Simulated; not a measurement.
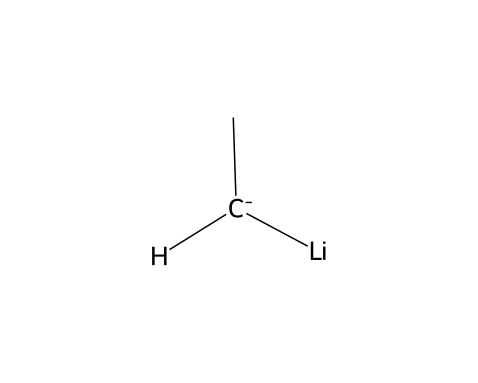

Figure made from data computed with an electronic-structure code.

A structural formula. State: charge −1, singlet.

### Transcribe the drawing into SMILES.

[Li][CH-]C

### What is the molecular formula?

C2H4Li, charge -1.

### An optimisation with PBE0-D4/def2-TZVPD gave a structure of which point group?

C1.

The PBE0-D4/def2-TZVPD relaxation behind this (7 atoms in its input) needed 18 s on 2 threads of Arm Neoverse V1. The host was shared with other jobs. The program was a development build.
